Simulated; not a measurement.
# The band structure of puckered SnS 3 layers in an electric field

Puckered SnS 3 layers; a = 4.266 Å and b = 4.018 Å in the plane. A PBE calculation by the program (a plane-wave cutoff of 420 eV and 10 × 12 × 1 k-points). The field stands at right angles to the layer. Each panel has its zero at its own valence-band top.

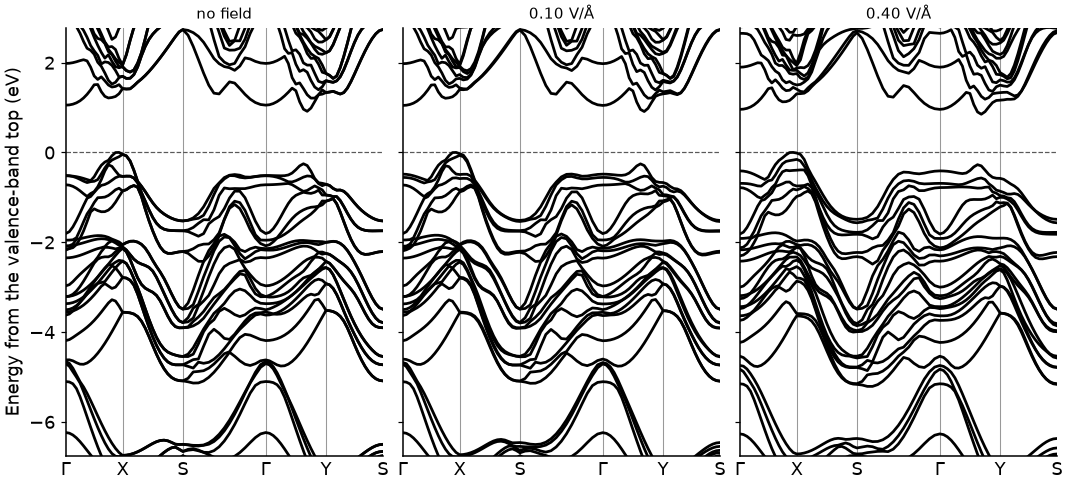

```
   field  gap on the path (eV)  smallest vertical gap (eV)                                    valence top                               conduction bottom
no field                  0.92                        1.21  between X and Γ (about 6 % of the way from X)  between Y and Γ (about 31 % of the way from Y)
0.10 V/Å                  0.91                        1.20  between X and Γ (about 6 % of the way from X)  between Y and Γ (about 31 % of the way from Y)
0.40 V/Å                  0.85                        1.15  between X and Γ (about 6 % of the way from X)  between Y and Γ (about 31 % of the way from Y)
```

The gap on this path is largest with no field, 0.92 eV, and smallest with 0.40 V/Å, 0.85 eV. PBE as a rule gives too small a gap, so the measured one is probably larger. Spin–orbit coupling is left out.

Measured cost of the runs behind these results (PBE-D3(BJ), SnS, 12 atoms, k-mesh 10×12×1, cutoff 420 eV), all on 4 threads of Intel Xeon Platinum 8488C (Sapphire Rapids), shared host:

| run | runs | wall time |
| --- | --- | --- |
| SCF, bands and DOS | 1 | 67 s |
| SCF and bands | 2 | 75 s each |
